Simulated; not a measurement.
# K2AlGaO4 (built on the sites of a database entry of KAlO2): following an unstable mode, part 2 of 3

Aim: this structure of K2AlGaO4 (built on the sites of a database entry of KAlO2) is to be tested for unstable modes, and one is followed downhill.

DFT LDA, scalar-relativistic, plane waves, PAW.

So far, highest frequency on the path or at a solved wavevector (cm⁻¹): step 2 (response at finite wavevector) 1026. Also lowest frequency on the path (cm⁻¹): step 2 -210.

The structure was built from a prototype and need not be the compound's stable phase.

## 4. The mode frozen in, largest atomic shift 0.6 Å

The atoms are moved along the unstable eigenvector, the largest shift by 0.6 Å, with the cell fixed.

The input, input.yaml:

```yaml
crystal:
  lattice:
    - [0.0, 4.0317754496, 4.0317754496]
    - [4.0317754496, 0.0, 4.0317754496]
    - [4.0317754496, 4.0317754496, 0.0]
  atoms:
    - { symbol: K, position: [0.0, 0.0, 0.0] }
    - { symbol: K, position: [0.25, 0.25, 0.25] }
    - { symbol: Ga, position: [0.75, 0.75, 0.75] }
    - { symbol: Al, position: [0.5, 0.5, 0.5] }
    - { symbol: O, position: [0.6224526712, 0.5616980539, 0.6832072884] }
    - { symbol: O, position: [0.1326419864, 0.5616980539, 0.6832072884] }
    - { symbol: O, position: [0.5616980539, 0.7439619057, 0.1326419864] }
    - { symbol: O, position: [0.6832072884, 0.1326419864, 0.5009434367] }
kpoints:
  mp_grid: { grid: [4, 4, 4] }
hamiltonian:
  xc: lda
scf:
  occupations: { method: gaussian, width: 0.02 }
output:
  forces: true
  stress: true
  eigenvalues: true
```

On the command line:

```sh
dft run input.yaml --threads 8 --pin off --max-ram 14336MiB --backend cpu --events-out ev --progress --plain --runs-dir out
```

Numbers of over 12 decimals in the logs are rounded to 6 here.

Log:

```text
[...]
Crystal: 8 atoms, lattice volume = 131.075 Å³
Basis set: ecut = 420 eV, 2637 PW (Γ)
Bands: 37, of which v1, the nominal top of the filled ones, is band 29 counted from 1 (28 counted from 0)
Symmetry: 2 space group operations
[...]
k-points: 24 of 64 (time reversal used)
[...]
k-point 0: bands = [... 25 lower, 3.1062, 3.1241, 3.6679, 3.8661, 6.7037, 10.5260, 10.6048, 10.6259, ... 3 higher]
  k-point 1: bands = [... 25 lower, 2.9986, 3.2082, 3.5882, 3.8459, 7.6156, 10.3143, 10.5010, 10.6025, ... 3 higher]
  k-point 2: bands = [... 25 lower, 2.8253, 3.2259, 3.5164, 3.8437, 9.0323, 9.4555, 9.9996, 10.8656, ... 3 higher]
  k-point 23: bands = [... 25 lower, 2.8441, 3.0870, 3.3812, 3.5001, 9.6580, 9.9690, 10.1320, 10.2968, ... 3 higher]
[key lines of the parts left out:]
SCF converged after 8 iterations
Free energy (F): -9440.940295 eV
Fermi energy:    5.284909 eV
P = ⅓ Tr σ = -7.2805 GPa (-72.805 kbar)
```

Run time: 1.4 s. Hardware: 8 threads of Intel Xeon Platinum 8488C (Sapphire Rapids), shared host; peak memory 0.54 GiB.

This step gave:

| Item | Value |
| --- | --- |
| pressure | -7.281 GPa |
| gap on the k-mesh | 2.838 eV |
| energy from the undistorted cell | -70.69 meV/atom |

The energy, extrapolated to zero smearing, is -70.69 meV/atom against the undistorted cell.

The run ends at a pressure of -7.28 GPa, with forces up to 0.75 eV/Å.

## 5. Energy along the mode, all amplitudes (two of the runs are shown above)

An imaginary frequency means negative curvature, so the energy should fall and then rise again as anharmonic terms take over.

Numbers from this step:

```yaml
depth_at_the_lowest_point_sampled: 70.69 meV/atom
largest_atomic_shift_at_that_point: 0.6 Å
```

Table of energy from the parent by largest atomic shift:

| largest atomic shift (Å) | energy from the parent (meV/atom) |
| --- | --- |
| 0.000 | 0 |
| 0.040 | -0.691 |
| 0.080 | -2.74 |
| 0.140 | -8.19 |
| 0.220 | -19.1 |
| 0.320 | -36.4 |
| 0.450 | -58.4 |
| 0.600 | -70.7 |

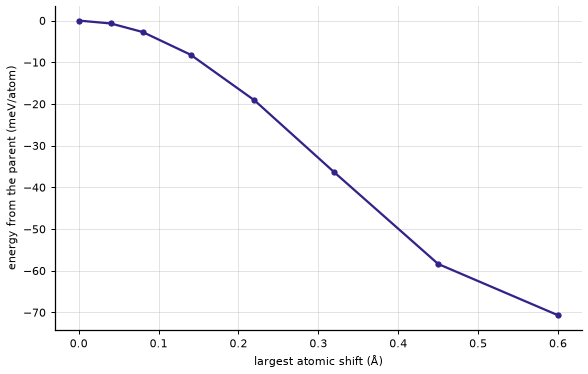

Energy from the parent against largest atomic shift.

Displacement at unit largest shift by atom:

| atom | x (Å) | y (Å) | z (Å) | size |
| --- | --- | --- | --- | --- |
| K1 | 0.000 | 0.000 | 0.000 | 0.000 |
| K2 | 0.000 | 0.000 | 0.000 | 0.000 |
| Ga3 | 0.000 | 0.000 | 0.000 | 0.000 |
| Al4 | 0.000 | 0.000 | 0.000 | 0.000 |
| O5 | 0.000 | 0.408 | -0.408 | 0.577 |
| O6 | 0.000 | 0.408 | -0.408 | 0.577 |
| O7 | 0.816 | -0.408 | 0.408 | 0.999 |
| O8 | -0.816 | -0.408 | 0.408 | 0.999 |

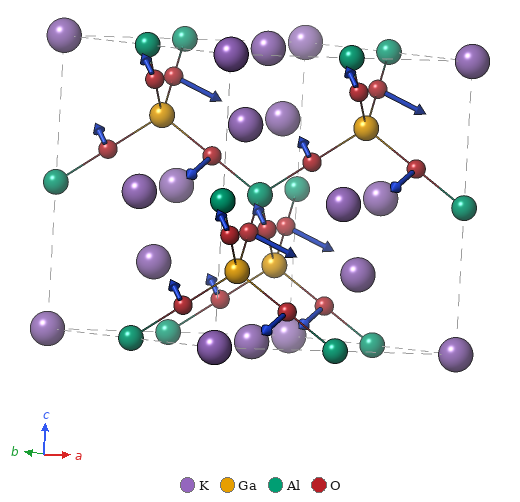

Displacement at unit largest shift as arrows, the longest 0.999 Å. Some periodic images of atoms are drawn too.

The lowest of the steps tried is the last one, at 0.6 Å, 70.7 meV/atom below the parent; the bottom of the well need not coincide with a step.

## 6. Relaxation from the frozen mode

Starting from the lowest point found, all atoms and the cell are let go, so that strain and other modes of the same symmetry can join in.

Changes to input.yaml since step 4:

```diff
@@ -19,3 +19,3 @@
 scf:
-  occupations: { method: gaussian, width: 0.02 }
+  occupations: { method: fixed }
 output:
@@ -24 +24,6 @@
   eigenvalues: true
+relax:
+  adjacent_minimum: "off"
+  f_tol: 0.002
+  max_steps: 120
+  cell: { stress_tol: 0.03 }
```

Log:

```text
[...]
Crystal: 8 atoms, lattice volume = 131.075 Å³
Basis set: ecut = 420 eV, 2637 PW (Γ)
Bands: 37, of which v1, the nominal top of the filled ones, is band 29 counted from 1 (28 counted from 0)
Symmetry: 2 space group operations
[...]
k-points: 24 of 64 (time reversal used)
[...]
SCF iter   1: F=—  HF=-9441.009421 eV  |F-HF|=—  |Δ(HF+E_count)|=         —  Δρ=1.42e-2  dr2=2.54e-1  ethr=1.77e-3  ⟨swp⟩=4.9  Hψ=3458  notcnv=0  defer=125
[...]
SCF iter   8: F=-9440.940295 eV  HF=-9440.940295 eV  |F-HF|=1.20e-8  |Δ(HF+E_count)|=   1.91e-7  Δρ=5.30e-6  dr2=4.76e-8  ethr=1.72e-10  ⟨swp⟩=11.5  Hψ=5013  notcnv=0
SCF 1 converged in 8 iterations: F = -9440.940295 eV  dr2 = 4.76e-8
[...]
relax step   1: F+E_penalty+E_count = -9440.94029525 eV  Δ(F+E_penalty+E_count) = +0.000e0 eV  max|allowed force component| = 7.096e-1 eV/Å  Δτ_max = 0.0000 Å  P = -7.281 GPa  Ω = 131.075 Å³  (8 SCF iters, dr2 threshold 1.00e-7 eV, accepted)
Crystal: 8 atoms, lattice volume = 120.700 Å³
Basis set: ecut = 420 eV, 2359 PW (Γ)
[...]
iter 1 solved again at ethr=1.45e-4 eV; its pass at ethr=3.10e-3 eV (dr2=8.39e-2 eV) is discarded
[...]
SCF iter   7: F=-9441.399364 eV  HF=-9441.399364 eV  |F-HF|=2.36e-8  |Δ(HF+E_count)|=   4.82e-7  Δρ=2.15e-5  dr2=5.37e-7  ethr=1.38e-9  ⟨swp⟩=11.7  Hψ=6282  notcnv=0
SCF 2 converged in 7 iterations: F = -9441.399364 eV  dr2 = 5.37e-7
relax step   2: F+E_penalty+E_count = -9441.39936420 eV  Δ(F+E_penalty+E_count) = -4.591e-1 eV  max|allowed force component| = 6.694e-1 eV/Å  Δτ_max = 0.1120 Å  P = -2.853 GPa  Ω = 120.700 Å³  energy of the carried Pulay correction = +3.500e-2 eV  (7 SCF iters, dr2 threshold 8.00e-7 eV, accepted)
Crystal: 8 atoms, lattice volume = 112.317 Å³
Basis set: ecut = 420 eV, 2177 PW (Γ)
[...]
SCF iter   7: F=-9441.510940 eV  HF=-9441.510940 eV  |F-HF|=1.70e-8  |Δ(HF+E_count)|=   2.13e-6  Δρ=2.47e-5  dr2=6.46e-7  ethr=1.38e-9  ⟨swp⟩=12.4  Hψ=6813  notcnv=0
SCF 3 converged in 7 iterations: F = -9441.510940 eV  dr2 = 6.46e-7
relax step   3: F+E_penalty+E_count = -9441.51093967 eV  Δ(F+E_penalty+E_count) = -1.116e-1 eV  max|allowed force component| = 2.446e-1 eV/Å  Δτ_max = 0.1179 Å  P = +1.851 GPa  Ω = 112.317 Å³  energy of the carried Pulay correction = +6.546e-2 eV  (7 SCF iters, dr2 threshold 8.00e-7 eV, accepted)
[... from here on, the SCF cycles and remarks between the steps are left out ...]
relax step   4: F+E_penalty+E_count = -9441.52147541 eV  Δ(F+E_penalty+E_count) = -1.054e-2 eV  max|allowed force component| = 2.974e-1 eV/Å  Δτ_max = 0.0704 Å  P = +0.949 GPa  Ω = 112.336 Å³  energy of the carried Pulay correction = +6.539e-2 eV  (7 SCF iters, dr2 threshold 8.00e-7 eV, accepted)
relax step   5: F+E_penalty+E_count = -9441.53675168 eV  Δ(F+E_penalty+E_count) = -1.528e-2 eV  max|allowed force component| = 7.987e-2 eV/Å  Δτ_max = 0.1032 Å  P = -0.006 GPa  Ω = 114.135 Å³  energy of the carried Pulay correction = +5.868e-2 eV  (6 SCF iters, dr2 threshold 8.00e-7 eV, accepted)
relax step   6: F+E_penalty+E_count = -9441.54049108 eV  Δ(F+E_penalty+E_count) = -3.739e-3 eV  max|allowed force component| = 9.392e-3 eV/Å  Δτ_max = 0.0424 Å  P = -0.015 GPa  Ω = 114.168 Å³  energy of the carried Pulay correction = +5.855e-2 eV  (6 SCF iters, dr2 threshold 3.99e-7 eV, accepted)
relax step   7: F+E_penalty+E_count = -9441.54062454 eV  Δ(F+E_penalty+E_count) = -1.335e-4 eV  max|allowed force component| = 1.100e-3 eV/Å  Δτ_max = 0.0013 Å  P = +0.008 GPa  Ω = 114.141 Å³  energy of the carried Pulay correction = +5.865e-2 eV  (5 SCF iters, dr2 threshold 1.45e-8 eV, accepted)
relax step   8: F+E_penalty+E_count = -9441.51150572 eV  Δ(F+E_penalty+E_count) = +2.912e-2 eV  max|allowed force component| = 2.426e-3 eV/Å  Δτ_max = 0.0000 Å  P = -0.465 GPa  Ω = 114.141 Å³  stress off target by 5.13e-1 GPa  SCF on the basis re-selected at this cell (its energy is not comparable with the rows above)  (8 SCF iters)
relax step   9: F+E_penalty+E_count = -9441.51524333 eV  Δ(F+E_penalty+E_count) = -3.738e-3 eV  max|allowed force component| = 1.333e-2 eV/Å  Δτ_max = 0.0082 Å  P = +0.020 GPa  Ω = 113.400 Å³  energy of the carried Pulay correction = +2.639e-3 eV  (5 SCF iters, dr2 threshold 6.59e-7 eV, accepted)
relax step  10: F+E_penalty+E_count = -9441.51524835 eV  Δ(F+E_penalty+E_count) = -5.016e-6 eV  max|allowed force component| = 8.770e-4 eV/Å  Δτ_max = 0.0007 Å  P = -0.002 GPa  Ω = 113.401 Å³  energy of the carried Pulay correction = +2.635e-3 eV  (5 SCF iters, dr2 threshold 1.11e-8 eV, accepted)
relax step  11: F+E_penalty+E_count = -9441.51241545 eV  Δ(F+E_penalty+E_count) = +2.833e-3 eV  max|allowed force component| = 1.004e-3 eV/Å  Δτ_max = 0.0000 Å  P = -0.027 GPa  Ω = 113.401 Å³  stress off target by 3.18e-2 GPa  SCF on the basis re-selected at this cell (its energy is not comparable with the rows above)  (6 SCF iters)
relax step  12: F+E_penalty+E_count = -9441.51255765 eV  Δ(F+E_penalty+E_count) = -1.422e-4 eV  max|allowed force component| = 9.668e-5 eV/Å  Δτ_max = 0.0005 Å  P = -0.002 GPa  Ω = 113.362 Å³  energy of the carried Pulay correction = +1.386e-4 eV  (5 SCF iters, dr2 threshold 2.52e-9 eV, accepted)
[...]
SCF iter   1: F=—  HF=-9441.512463 eV  |F-HF|=—  |Δ(HF+E_count)|=         —  Δρ=3.08e-6  dr2=3.04e-9  ethr=1.29e-7  ⟨swp⟩=2.8  Hψ=5375  notcnv=0  defer=144
eigensolver tolerance schedule: the retry pair's looser diagonalisation over-reported the residual by 24490.81 of it (diagonalisation noise at an unbounded share of the residual, at the tolerance the schedule requests for it); recorded, not acted on — ethr = c·dr2/N_el stays at c = 1.0e-1
[...]
SCF iter   2: F=—  HF=-9441.512462 eV  |F-HF|=—  |Δ(HF+E_count)|=   1.48e-6  Δρ=1.35e-6  dr2=8.09e-10  ethr=5.25e-12  ⟨swp⟩=3.0  Hψ=1828  notcnv=0  defer=101
[...]
SCF iter   4: F=-9441.512462 eV  HF=-9441.512462 eV  |F-HF|=1.64e-11  |Δ(HF+E_count)|=  4.00e-11  Δρ=1.47e-7  dr2=2.73e-11  ethr=1.00e-12  ⟨swp⟩=11.1  Hψ=6134  notcnv=0
SCF 13 converged in 4 iterations: F = -9441.512462 eV  dr2 = 2.73e-11
relax step  13: F+E_penalty+E_count = -9441.51246165 eV  Δ(F+E_penalty+E_count) = +9.600e-5 eV  max|allowed force component| = 9.890e-5 eV/Å  Δτ_max = 0.0000 Å  P = -0.002 GPa  Ω = 113.362 Å³  stress off target by 2.87e-3 GPa  SCF on the basis re-selected at this cell (its energy is not comparable with the rows above)  (4 SCF iters)
[...]
SCF converged after 4 iterations
Free energy (F): -9441.512462 eV
[...]
Internal energy: -9441.512462 eV  (E = F + TS)
E sigma→0 (E₀):  -9441.512462 eV
Fermi energy:    5.048387 eV
[...]
--- Forces (eV/Å), atoms counted from 1 ---
  atom   1  K     -0.00000098     0.00001217    -0.00001217
  atom   2  K      0.00002595     0.00000152    -0.00000152
  atom   3  Ga     0.00009577    -0.00000845     0.00000845
  atom   4  Al    -0.00009910     0.00002875    -0.00002875
  atom   5  O      0.00001743     0.00001541     0.00000588
  atom   6  O      0.00001743    -0.00000588    -0.00001541
  atom   7  O     -0.00007941     0.00001552    -0.00001552
  atom   8  O      0.00002129    -0.00005839     0.00005839
  max |Σ_I F_I| component: 1.63e-6 eV/Å
--- Stress (GPa, compression-positive) ---
       -0.002834      -0.000055       0.000055
       -0.000055      -0.002116       0.000576
        0.000055       0.000576      -0.002116
  P = ⅓ Tr σ = -0.0024 GPa (-0.024 kbar)
--- Band table (eV; the first three rows and the last of 24) ---
  k-point 0: bands = [... 25 lower, 4.3875, 4.4163, 4.6626, 5.0484, 8.6198, 12.2989, 12.4184, 12.5744, ... 4 higher]
  k-point 1: bands = [... 25 lower, 4.2161, 4.2965, 4.7078, 5.0086, 9.6082, 12.1425, 12.2040, 12.2800, ... 4 higher]
  k-point 2: bands = [... 25 lower, 3.9997, 4.3641, 4.7266, 4.9963, 10.9729, 11.4124, 12.0479, 12.4885, ... 4 higher]
  k-point 23: bands = [... 25 lower, 3.9735, 4.2263, 4.5105, 4.6761, 11.3003, 11.6007, 12.1795, 12.4029, ... 4 higher]
--- Relaxed structure (10 steps of the walk, 10 accepted, 3 SCFs on fresh bases) ---
  F+E_penalty+E_count = -9441.51246165 eV   max|allowed force component| = 9.890e-5 eV/Å   (the final SCF, on the basis selected at the relaxed cell)
  cell:  # Å, volume = 113.3624 Å³
    - [0.0, 3.949209, 3.949209]
    - [3.823854, 0.096972, 3.852237]
    - [3.822620, 3.851003, 0.098206]
  atoms:
    - { symbol: K, position: [0.00864894, 0.00723449, -0.024532] }
    - { symbol: K, position: [0.238820, 0.277787, 0.244572] }
    - { symbol: Ga, position: [0.746802, 0.753081, 0.753315] }
    - { symbol: Al, position: [0.502272, 0.495858, 0.499599] }
    - { symbol: O, position: [0.625768, 0.524861, 0.716195] }
    - { symbol: O, position: [0.133176, 0.524861, 0.716195] }
    - { symbol: O, position: [0.541846, 0.781372, 0.134936] }
    - { symbol: O, position: [0.702667, 0.134946, 0.459720] }
```

Elapsed: 17 s, on 8 threads; peak memory 0.63 GiB; 1.9 min of CPU time.

The steps of the relaxation:

| step | energy less that of the first step (eV) | largest force component (eV/Å) | pressure (GPa) | volume (Å³) |
| --- | --- | --- | --- | --- |
| 1 | 0.0000 | 0.7096 | -7.28 | 131.07 |
| 2 | -0.4591 | 0.6694 | -2.85 | 120.70 |
| 3 | -0.5706 | 0.2446 | 1.85 | 112.32 |
| 4 | -0.5812 | 0.2974 | 0.95 | 112.34 |
| 5 | -0.5965 | 0.0799 | -0.01 | 114.13 |
| 6 | -0.6002 | 0.0094 | -0.01 | 114.17 |
| 7 | -0.6003 | 0.0011 | 0.01 | 114.14 |
| 8* | -0.5712 | 0.0024 | -0.46 | 114.14 |
| 9 | -0.5749 | 0.0133 | 0.02 | 113.40 |
| 10 | -0.5750 | 0.0009 | 0.00 | 113.40 |
| 11* | -0.5721 | 0.0010 | -0.03 | 113.40 |
| 12 | -0.5723 | 0.0001 | 0.00 | 113.36 |
| 13* | -0.5722 | 0.0001 | 0.00 | 113.36 |

Relaxation steps marked * repeat the geometry before them on a plane-wave basis chosen anew for their cell, so energy and pressure can jump there.

Forces are held to the 2 operations that the run works with; a distortion that breaks them can't arise in this run.

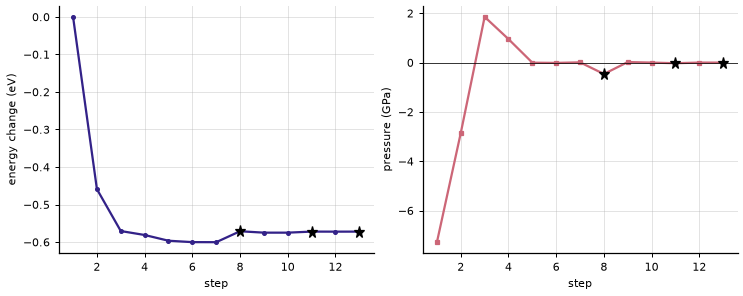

Energy and pressure along the relaxation. Stars mark steps on a basis chosen anew.

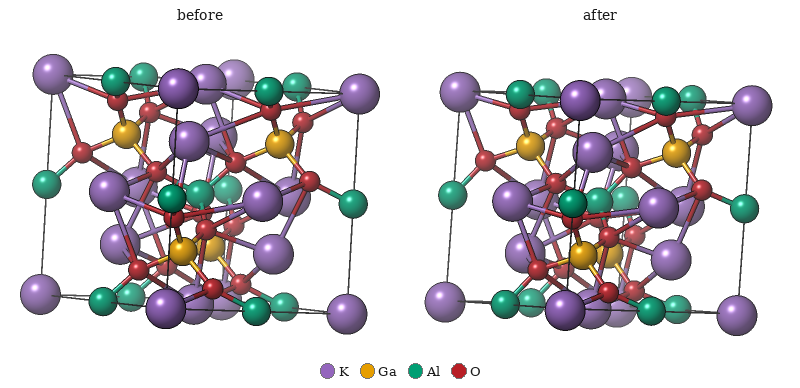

The structure before and after the relaxation, drawn at the same scale. Bonds to atoms that aren't drawn are left out.

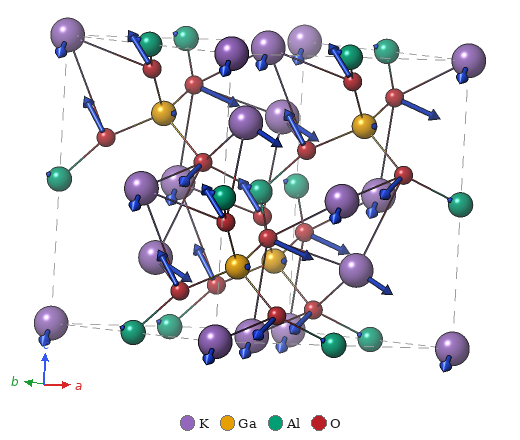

Displacements in the relaxation, exaggerated, measured against the changing cell; the longest in the cell stands for 0.19 Å. Bonds to atoms that aren't drawn are left out. Some periodic images of atoms are drawn too.

| cell as run | before | after | change |
| --- | --- | --- | --- |
| a (Å) | 5.702 | 5.585 | -2.0 % |
| b (Å) | 5.702 | 5.429 | -4.8 % |
| c (Å) | 5.702 | 5.427 | -4.8 % |
| α (°) | 60.00 | 58.56 | -2.4 % |
| β (°) | 60.00 | 59.03 | -1.6 % |
| γ (°) | 60.00 | 59.04 | -1.6 % |
| volume (Å³/atom) | 16.38 | 14.17 | -13.5 % |

The atoms that moved most (Å, as changes of fractional coordinates times the final cell):

| atom | dx | dy | dz | length |
| --- | --- | --- | --- | --- |
| O8 | -0.149 | -0.082 | 0.082 | 0.188 |
| O5 | -0.015 | 0.137 | -0.126 | 0.186 |
| O6 | -0.015 | 0.126 | -0.137 | 0.186 |
| O7 | 0.152 | -0.066 | 0.066 | 0.178 |
| K2 | 0.086 | -0.062 | 0.062 | 0.123 |
| K1 | -0.066 | -0.060 | 0.060 | 0.107 |
| Ga3 | 0.024 | 0.000 | 0.000 | 0.024 |
| Al4 | -0.017 | 0.007 | -0.007 | 0.020 |

Numbers from this step:

| Item | Value |
| --- | --- |
| pressure | -0.002355 GPa |
| gap on the k-mesh | 3.571 eV |
| volume per atom | 14.17 Å³ |

The distorted start has space group Cm; the relaxation ends in Cm.

## 7. The new phase in its own primitive cell

The relaxed structure is symmetrised, reduced to its primitive cell and relaxed tightly, as its phonons need.

The input, input.yaml:

```yaml
crystal:
  lattice:
    - [4.6534037384, -2.7925122397, 0.0]
    - [4.6534037384, 2.7925122397, 0.0]
    - [-3.0264724644, 0.0, 4.3618763245]
  atoms:
    - { symbol: K, position: [0.9913510602, 0.9913510602, 0.0072344935] }
    - { symbol: K, position: [0.7611796867, 0.7611796867, 0.2777873891] }
    - { symbol: Ga, position: [0.2531979912, 0.2531979912, 0.7530809423] }
    - { symbol: Al, position: [0.4977284452, 0.4977284452, 0.4958580281] }
    - { symbol: O, position: [0.3742315128, 0.8668242164, 0.5248605127] }
    - { symbol: O, position: [0.8668242164, 0.3742315128, 0.5248605127] }
    - { symbol: O, position: [0.4581540006, 0.4581540006, 0.7813718366] }
    - { symbol: O, position: [0.2973330866, 0.2973330866, 0.1349462848] }
kpoints:
  mp_grid: { grid: [4, 4, 6] }
hamiltonian:
  xc: lda
scf:
  occupations: { method: fixed }
output:
  forces: true
  stress: true
  eigenvalues: true
relax:
  adjacent_minimum: "off"
  f_tol: 0.001
  max_steps: 60
  cell: { stress_tol: 0.01 }
```

Log:

```text
[...]
Crystal: 8 atoms, lattice volume = 113.362 Å³
Basis set: ecut = 420 eV, 2205 PW (Γ)
Bands: 37, of which v1, the nominal top of the filled ones, is band 29 counted from 1 (28 counted from 0)
Symmetry: 2 space group operations
[...]
k-points: 34 of 96 (time reversal used)
[...]
- { symbol: K, position: [0.761180, 0.761180, 0.277787] }
    - { symbol: Ga, position: [0.253198, 0.253198, 0.7530809423] }
    - { symbol: Al, position: [0.4977284452, 0.4977284452, 0.495858] }
    - { symbol: O, position: [0.374232, 0.866824, 0.5248605127] }
    - { symbol: O, position: [0.866824, 0.374232, 0.5248605127] }
    - { symbol: O, position: [0.458154, 0.458154, 0.7813718366] }
    - { symbol: O, position: [0.2973330866, 0.2973330866, 0.1349462848] }
[key lines of the parts left out:]
SCF converged after 6 iterations
Free energy (F): -9441.512301 eV
Fermi energy:    5.048361 eV
P = ⅓ Tr σ = -0.0019 GPa (-0.019 kbar)
```

The job ended after 3.2 s (8 threads; peak memory 0.61 GiB; 22 s of CPU time).

Little changed from the start: no atom moved by 0.005 Å and no cell edge by 0.1 %.

A gap read on the k-mesh alone can miss the band edges.

Numbers from this step:

| Property | Result |
| --- | --- |
| pressure | -0.001949 GPa |
| direct gap on mesh | 3.571 eV |

The largest force component left is 0.19 meV/Å and the pressure is -0.002 GPa, within the tolerances set. The cell now holds 14.17 Å³/atom.

[end of part 2 of 3]

[Logs are printed without paths, hosts, clocks, repeated set-up lines and the standing remarks that a program may print on its own settings, such as how far it seeks lower states.]

[Hosts, paths, dates, database ids (printed as entryN), source tags and the programs' standing remarks are cut or masked in the printed files.]
